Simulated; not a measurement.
**Sc3V: geometry relaxation (part 1 of 2)**

- system: Sc3V (Pm-3m, 4 atoms in the cell)
- method: DFT, PBE, plane waves, PAW, spin-polarised

The structure was made by swapping elements on the sites of another compound; it need not be a known phase. Figures and captions count atoms from 1; the log counts them from 0 in places.

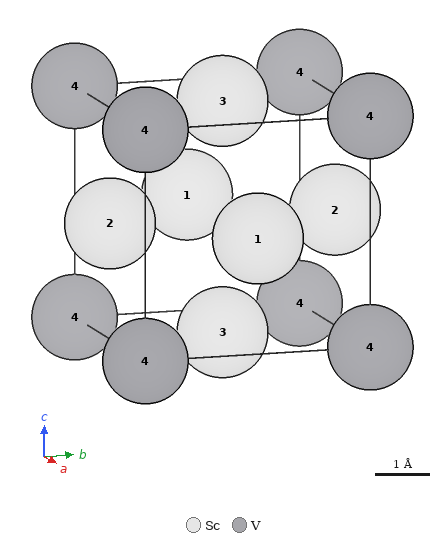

Fig. 1: The starting structure (spheres-only view of the cell of the calculation, seen slightly off an axis; atoms are numbered from 1 in the order of the input).

## The input
```yaml
crystal:
  lattice:
    - [4.3907400835, 0.0, 0.0]
    - [0.0, 4.3907400835, 0.0]
    - [0.0, 0.0, 4.3907400835]
  atoms:
    - { symbol: Sc, position: [0.0, 0.5, 0.5] }
    - { symbol: Sc, position: [0.5, 0.0, 0.5] }
    - { symbol: Sc, position: [0.5, 0.5, 0.0] }
    - { symbol: V, position: [0.0, 0.0, 0.0], spin: 1.9 }
basis:
  ecutwfc: 420
  xc_grid: 1
kpoints:
  mp_grid: { grid: [10, 10, 10] }
hamiltonian:
  xc: pbe
scf:
  occupations: { method: gaussian, width: 0.1 }
output:
  forces: true
  eigenvalues: true
  stress: true
magnetization:
  spin_polarized: true
relax:
  adjacent_minimum: "off"
  f_tol: 0.01
  max_steps: 80
  cell: { stress_tol: 0.05 }
```

Launch command:
```bash
dft run input.yaml --threads 1 --pin off --max-ram 2560MiB --backend cpu --events-out ev --progress --plain --runs-dir out
```

## Output
```
Engine: dft, aarch64-unknown-linux-gnu
Pseudopotentials: kind: paw
Pseudopotential: Sc, paw, valence charge 11, recommended cutoff 420 eV (normal), Sc.paw
Pseudopotential: V, paw, valence charge 13, recommended cutoff 420 eV (normal), V.paw
Functional definition: PBE
  parameter kappa = 0.804
  parameter beta = 0.06672455060314922
  exchange = pbe_x(kappa = kappa, mu = beta*pi^2/3)
  correlation = pbe_c(beta = beta)
Crystal: 4 atoms, lattice volume = 84.647 Å³
Basis set: ecut = 420 eV, 1647 PW (Γ)
Bands: 29, of which v1, the nominal top of the filled ones, is band 23 counted from 1 (22 counted from 0)
Symmetry: 48 space group operations
Space group: Pm-3m (ITA 221), of the structure as read, at distance tolerance 4.4e-5 Å
Magnetic group: BNS 221.92 (UNI 1594), of the structure as read, at distance tolerance 4.4e-5 Å
k-points: 56 of 1000
Non-local potential: Sc, projectors of the file, l = 0: 3, l = 1: 2, l = 2: 3, l = 3: 1
Non-local potential: V, projectors of the file, l = 0: 3, l = 1: 2, l = 2: 3, l = 3: 1
PAW form: soft (Blöchl's): semilocal exchange-correlation on the pseudo side does not see the compensation charge
PAW one-centre angular grid: Sc, 590 points (default); XC on 64 Gauss nodes
PAW one-centre angular grid: V, 590 points (default); XC on 64 Gauss nodes
Initial density: superposition of atomic densities (chi_scale 0.1, normalization cell)
Starting moments: Σ|m| = 1.9 μB on 1 of 4 sites
Initial wavefunctions: pseudopotential atomic-orbital guess
Functional: x = pbe(κ = 0.804, μ = 0.2195149727645171), c = pbe(β = 0.06672455060314922)
iter 1 solved again at ethr=1.92e-3 eV; its pass at ethr=3.10e-3 eV (dr2=8.84e-1 eV) is discarded
SCF iter   1: F=—  HF=-9319.037224 eV  |F-HF|=—  |Δ(HF+E_count)|=         —  Δρ=2.55e-2 (↑2.55e-2 ↓9.06e-3)  dr2=8.93e-1  dr2_m=9.58e-2  M=1.472 μB ∫|m|=2.027 μB  β_m=0.30  ethr=1.92e-3  ⟨swp⟩=1.0  Hψ=14831  notcnv=0
Mixer restart at iter 1: flushing history
preconditioner: auto → Kerker (q_TF=auto, 2.465 Å⁻¹)  [metal: Δε(μ)=0.002 eV  Ē_g=2.523 eV  σ=0.100 eV  W_gap=0.01  n_scr=18 (ndim 8)  ℏωp=15.1 eV  f_vac=0.000  D(μ)=5.34/eV (n_scr^D=56)]
spin=Collinear: Kerker preconditioning applied to the charge; magnetization (m = ρ↑ − ρ↓) channel mixes plain (no charge-response kernel on spin).
SCF iter   2: F=—  HF=-9318.741382 eV  |F-HF|=—  |Δ(HF+E_count)|=   2.96e-1  Δρ=1.51e-2 (↑1.51e-2 ↓7.38e-3)  dr2=3.75e-1  dr2_m=3.89e-2  M=1.445 μB ∫|m|=2.098 μB  β_m=0.48  ethr=1.92e-3  ⟨swp⟩=2.0  Hψ=4423  notcnv=0  defer=1
SCF iter   3: F=—  HF=-9318.823374 eV  |F-HF|=—  |Δ(HF+E_count)|=   8.20e-2  Δρ=6.13e-3 (↑6.13e-3 ↓4.36e-3)  dr2=1.01e-1  dr2_m=7.75e-3  M=1.352 μB ∫|m|=2.211 μB  β_m=0.69  ethr=8.15e-4  ⟨swp⟩=2.2  Hψ=4708  notcnv=0
SCF iter   4: F=—  HF=-9318.894161 eV  |F-HF|=—  |Δ(HF+E_count)|=         —  Δρ=1.49e-3 (↑1.49e-3 ↓1.24e-3)  dr2=6.25e-3  dr2_m=5.18e-4  M=1.259 μB ∫|m|=2.320 μB  β_m=0.69  ethr=2.20e-4  ⟨swp⟩=2.1  Hψ=5203  notcnv=0  defer=38
Mixer restart at iter 4: flushing history
SCF iter   5: F=—  HF=-9318.894244 eV  |F-HF|=—  |Δ(HF+E_count)|=   8.26e-5  Δρ=9.03e-4 (↑8.09e-4 ↓9.03e-4)  dr2=1.21e-3  dr2_m=2.26e-4  M=1.249 μB ∫|m|=2.354 μB  β_m=0.85  ethr=1.36e-5  ⟨swp⟩=2.0  Hψ=3952  notcnv=0  defer=38
SCF iter   6: F=—  HF=-9318.895912 eV  |F-HF|=—  |Δ(HF+E_count)|=   1.67e-3  Δρ=1.00e-3 (↑1.00e-3 ↓4.06e-4)  dr2=5.00e-4  dr2_m=3.24e-4  M=1.246 μB ∫|m|=2.402 μB  β_m=0.81  ethr=2.64e-6  ⟨swp⟩=2.0  Hψ=6055  notcnv=0  defer=57
SCF iter   7: F=—  HF=-9318.895894 eV  |F-HF|=—  |Δ(HF+E_count)|=   1.78e-5  Δρ=5.06e-4 (↑1.86e-4 ↓5.06e-4)  dr2=1.91e-4  dr2_m=8.51e-5  M=1.241 μB ∫|m|=2.416 μB  β_m=0.91  ethr=1.09e-6  ⟨swp⟩=2.1  Hψ=5483  notcnv=0  defer=40
SCF iter   8: F=—  HF=-9318.896035 eV  |F-HF|=—  |Δ(HF+E_count)|=   1.41e-4  Δρ=4.45e-4 (↑4.45e-4 ↓6.70e-5)  dr2=2.05e-4  dr2_m=4.31e-5  M=1.239 μB ∫|m|=2.442 μB  β_m=0.95  ethr=4.15e-7  ⟨swp⟩=2.1  Hψ=5790  notcnv=0  defer=55
SCF iter   9: F=—  HF=-9318.896048 eV  |F-HF|=—  |Δ(HF+E_count)|=   1.27e-5  Δρ=1.97e-4 (↑1.97e-4 ↓6.31e-5)  dr2=2.22e-5  dr2_m=1.09e-5  M=1.237 μB ∫|m|=2.451 μB  β_m=0.91  ethr=4.15e-7  ⟨swp⟩=2.0  Hψ=3874  notcnv=0  defer=54
SCF iter  10: F=—  HF=-9318.896045 eV  |F-HF|=—  |Δ(HF+E_count)|=   2.87e-6  Δρ=3.49e-5 (↑3.49e-5 ↓2.22e-5)  dr2=3.00e-7  dr2_m=5.38e-7  M=1.236 μB ∫|m|=2.457 μB  β_m=0.90  ethr=4.82e-8  ⟨swp⟩=2.0  Hψ=5432  notcnv=0  defer=50
SCF iter  11: F=—  HF=-9318.896045 eV  |F-HF|=—  |Δ(HF+E_count)|=   6.10e-8  Δρ=7.69e-6 (↑7.69e-6 ↓5.72e-6)  dr2=1.22e-8  dr2_m=3.05e-8  M=1.236 μB ∫|m|=2.458 μB  β_m=0.95  ethr=6.52e-10  ⟨swp⟩=2.0  Hψ=5581  notcnv=0  defer=47
SCF iter  12: F=-9318.896045 eV  HF=-9318.896045 eV  |F-HF|=7.31e-10  |Δ(HF+E_count)|=   2.70e-9  Δρ=1.23e-6 (↑1.23e-6 ↓5.05e-7)  dr2=9.77e-10  dr2_m=4.46e-10  M=1.236 μB ∫|m|=2.459 μB  ethr=2.64e-11  ⟨swp⟩=2.6  Hψ=10465  notcnv=0
SCF 1 converged in 12 iterations: F = -9318.896045 eV  dr2 = 9.77e-10
  greatest PAW one-centre occupation: 1.000 electrons in one spin orbital (limit 2), on the V atom at site 3 (counted from 0), in its partial waves of l = 0
relax step   1: F+E_penalty+E_count = -9318.89604473 eV  Δ(F+E_penalty+E_count) = +0.000e0 eV  max|allowed force component| = 3.040e-29 eV/Å  Δτ_max = 0.0000 Å  P = +0.857 GPa  Ω = 84.647 Å³  (12 SCF iters, dr2 threshold 1.00e-7 eV, accepted)
Crystal: 4 atoms, lattice volume = 86.372 Å³
Basis set: ecut = 420 eV, 1743 PW (Γ)
Initial density: handed on by an earlier stage of this run
Starting moments: Σ|m| = 1.9 μB on 1 of 4 sites; this step starts from the density that it was given
Initial wavefunctions: those handed on with the density
iter 1 solved again at ethr=3.62e-6 eV; its pass at ethr=3.10e-3 eV (dr2=1.67e-3 eV) is discarded
SCF iter   1: F=—  HF=-9318.898592 eV  |F-HF|=—  |Δ(HF+E_count)|=         —  Δρ=2.12e-3 (↑2.12e-3 ↓9.13e-4)  dr2=1.78e-3  dr2_m=1.78e-3  M=1.259 μB ∫|m|=2.526 μB  β_m=0.65  ethr=3.62e-6  ⟨swp⟩=2.0  Hψ=17227  notcnv=0
preconditioner: auto → none  [metal: Δε(μ)=0.008 eV  Ē_g=2.303 eV  σ=0.100 eV  W_gap=0.05  n_scr=6 (ndim 8)  ℏωp=14.9 eV  f_vac=0.000  D(μ)=4.51/eV (n_scr^D=32)]
SCF iter   2: F=—  HF=-9318.893170 eV  |F-HF|=—  |Δ(HF+E_count)|=   5.42e-3  Δρ=1.50e-3 (↑6.10e-4 ↓1.50e-3)  dr2=4.23e-3  dr2_m=2.55e-4  M=1.258 μB ∫|m|=2.541 μB  β_m=0.38  ethr=3.62e-6  ⟨swp⟩=2.3  Hψ=6382  notcnv=0
SCF iter   3: F=—  HF=-9318.897834 eV  |F-HF|=—  |Δ(HF+E_count)|=   4.66e-3  Δρ=8.71e-4 (↑8.71e-4 ↓6.35e-4)  dr2=7.72e-5  dr2_m=4.44e-4  M=1.259 μB ∫|m|=2.539 μB  β_m=0.49  ethr=3.62e-6  ⟨swp⟩=2.2  Hψ=6064  notcnv=0
SCF iter   4: F=—  HF=-9318.897956 eV  |F-HF|=—  |Δ(HF+E_count)|=   1.21e-4  Δρ=2.71e-4 (↑2.06e-4 ↓2.71e-4)  dr2=4.06e-5  dr2_m=4.18e-5  M=1.260 μB ∫|m|=2.555 μB  β_m=0.49  ethr=1.68e-7  ⟨swp⟩=2.4  Hψ=4819  notcnv=0
SCF iter   5: F=—  HF=-9318.898088 eV  |F-HF|=—  |Δ(HF+E_count)|=   1.32e-4  Δρ=7.24e-5 (↑7.24e-5 ↓4.55e-5)  dr2=3.49e-6  dr2_m=1.78e-6  M=1.259 μB ∫|m|=2.559 μB  β_m=0.62  ethr=8.82e-8  ⟨swp⟩=2.2  Hψ=4372  notcnv=0
SCF iter   6: F=—  HF=-9318.898111 eV  |F-HF|=—  |Δ(HF+E_count)|=   2.29e-5  Δρ=2.99e-5 (↑2.71e-5 ↓2.99e-5)  dr2=1.45e-6  dr2_m=4.72e-7  M=1.258 μB ∫|m|=2.560 μB  β_m=0.64  ethr=7.59e-9  ⟨swp⟩=2.0  Hψ=5430  notcnv=0
SCF iter   7: F=—  HF=-9318.898118 eV  |F-HF|=—  |Δ(HF+E_count)|=   7.25e-6  Δρ=1.24e-5 (↑1.24e-5 ↓8.21e-6)  dr2=8.83e-9  dr2_m=7.94e-8  M=1.257 μB ∫|m|=2.561 μB  β_m=0.82  ethr=3.16e-9  ⟨swp⟩=2.1  Hψ=5502  notcnv=0
SCF iter   8: F=—  HF=-9318.898118 eV  |F-HF|=—  |Δ(HF+E_count)|=   5.77e-7  Δρ=4.17e-6 (↑4.17e-6 ↓2.34e-6)  dr2=2.91e-8  dr2_m=5.07e-9  M=1.257 μB ∫|m|=2.561 μB  β_m=0.91  ethr=1.92e-11  ⟨swp⟩=2.8  Hψ=6273  notcnv=0
SCF iter   9: F=-9318.898118 eV  HF=-9318.898119 eV  |F-HF|=9.57e-8  |Δ(HF+E_count)|=   1.04e-7  Δρ=5.90e-6 (↑5.90e-6 ↓2.38e-6)  dr2=1.04e-7  dr2_m=2.90e-9  M=1.257 μB ∫|m|=2.561 μB  ethr=1.92e-11  ⟨swp⟩=1.2  Hψ=9916  notcnv=0
the search or the solves at the SCF's close seem to have found levels that the self-consistency loop had missed (the run counts 1). By its estimate they hold under 1e-12 electrons; where the run keeps them, the occupations were computed again with them
SCF 2 converged in 9 iterations: F = -9318.898118 eV  dr2 = 1.04e-7
relax step   2: F+E_penalty+E_count = -9318.89811846 eV  Δ(F+E_penalty+E_count) = -2.074e-3 eV  max|allowed force component| = 2.222e-29 eV/Å  Δτ_max = 0.0000 Å  P = -0.391 GPa  Ω = 86.372 Å³  energy of the carried Pulay correction = -3.295e-4 eV  (9 SCF iters, dr2 threshold 4.00e-7 eV, accepted)
Crystal: 4 atoms, lattice volume = 85.824 Å³
iter 1 solved again at ethr=3.18e-7 eV; its pass at ethr=3.10e-3 eV (dr2=1.46e-4 eV) is discarded
SCF iter   1: F=—  HF=-9318.898957 eV  |F-HF|=—  |Δ(HF+E_count)|=         —  Δρ=6.71e-4 (↑6.71e-4 ↓2.92e-4)  dr2=1.75e-4  dr2_m=1.79e-4  M=1.249 μB ∫|m|=2.539 μB  β_m=0.65  ethr=3.18e-7  ⟨swp⟩=2.0  Hψ=17100  notcnv=0
preconditioner: auto → none  [metal: Δε(μ)=0.005 eV  Ē_g=2.317 eV  σ=0.100 eV  W_gap=0.03  n_scr=6 (ndim 8)  ℏωp=15.0 eV  f_vac=0.000  D(μ)=4.46/eV (n_scr^D=32)]
SCF iter   2: F=—  HF=-9318.898481 eV  |F-HF|=—  |Δ(HF+E_count)|=   4.76e-4  Δρ=4.50e-4 (↑1.91e-4 ↓4.50e-4)  dr2=3.93e-4  dr2_m=2.08e-5  M=1.251 μB ∫|m|=2.535 μB  β_m=0.38  ethr=3.18e-7  ⟨swp⟩=2.4  Hψ=5993  notcnv=0
SCF iter   3: F=—  HF=-9318.898882 eV  |F-HF|=—  |Δ(HF+E_count)|=   4.01e-4  Δρ=2.68e-4 (↑2.68e-4 ↓2.04e-4)  dr2=5.58e-6  dr2_m=4.33e-5  M=1.249 μB ∫|m|=2.535 μB  β_m=0.50  ethr=3.18e-7  ⟨swp⟩=2.2  Hψ=5948  notcnv=0
SCF iter   4: F=—  HF=-9318.898895 eV  |F-HF|=—  |Δ(HF+E_count)|=   1.36e-5  Δρ=7.48e-5 (↑6.64e-5 ↓7.48e-5)  dr2=2.58e-6  dr2_m=3.59e-6  M=1.249 μB ∫|m|=2.531 μB  β_m=0.50  ethr=1.21e-8  ⟨swp⟩=3.0  Hψ=5997  notcnv=0
SCF iter   5: F=—  HF=-9318.898904 eV  |F-HF|=—  |Δ(HF+E_count)|=   8.82e-6  Δρ=2.14e-5 (↑2.14e-5 ↓1.23e-5)  dr2=2.24e-7  dr2_m=1.52e-7  M=1.250 μB ∫|m|=2.529 μB  β_m=0.63  ethr=5.60e-9  ⟨swp⟩=3.1  Hψ=6093  notcnv=0
SCF iter   6: F=—  HF=-9318.898905 eV  |F-HF|=—  |Δ(HF+E_count)|=   1.24e-6  Δρ=1.02e-5 (↑7.42e-6 ↓1.02e-5)  dr2=1.36e-7  dr2_m=4.87e-8  M=1.250 μB ∫|m|=2.529 μB  β_m=0.64  ethr=4.86e-10  ⟨swp⟩=2.1  Hψ=5591  notcnv=0
SCF iter   7: F=—  HF=-9318.898906 eV  |F-HF|=—  |Δ(HF+E_count)|=   6.12e-7  Δρ=3.30e-6 (↑3.30e-6 ↓2.78e-6)  dr2=2.39e-9  dr2_m=6.62e-9  M=1.250 μB ∫|m|=2.529 μB  β_m=0.79  ethr=2.96e-10  ⟨swp⟩=2.6  Hψ=5186  notcnv=0
SCF iter   8: F=-9318.898906 eV  HF=-9318.898906 eV  |F-HF|=9.64e-9  |Δ(HF+E_count)|=   6.50e-8  Δρ=2.21e-6 (↑2.21e-6 ↓1.01e-6)  dr2=1.16e-8  dr2_m=9.03e-10  M=1.250 μB ∫|m|=2.529 μB  ethr=5.20e-12  ⟨swp⟩=1.0  Hψ=9960  notcnv=0
SCF 3 converged in 8 iterations: F = -9318.898906 eV  dr2 = 1.16e-8
relax step   3: F+E_penalty+E_count = -9318.89890592 eV  Δ(F+E_penalty+E_count) = -7.875e-4 eV  max|allowed force component| = 7.165e-30 eV/Å  Δτ_max = 0.0000 Å  P = -0.007 GPa  Ω = 85.824 Å³  energy of the carried Pulay correction = -2.256e-4 eV  (8 SCF iters, dr2 threshold 3.82e-7 eV, accepted)
Initial wavefunctions: pseudopotential atomic-orbital guess (no wavefunctions were taken with the density)
iter 1 solved again at ethr=8.73e-8 eV; its pass at ethr=3.10e-3 eV (dr2=4.02e-5 eV) is discarded
```

Cost: the run behind this (4 atoms in its input) took 92 s on one thread of Arm Neoverse V1, with a peak memory of 0.51 GiB. The host was shared with other jobs. The program was a development build.
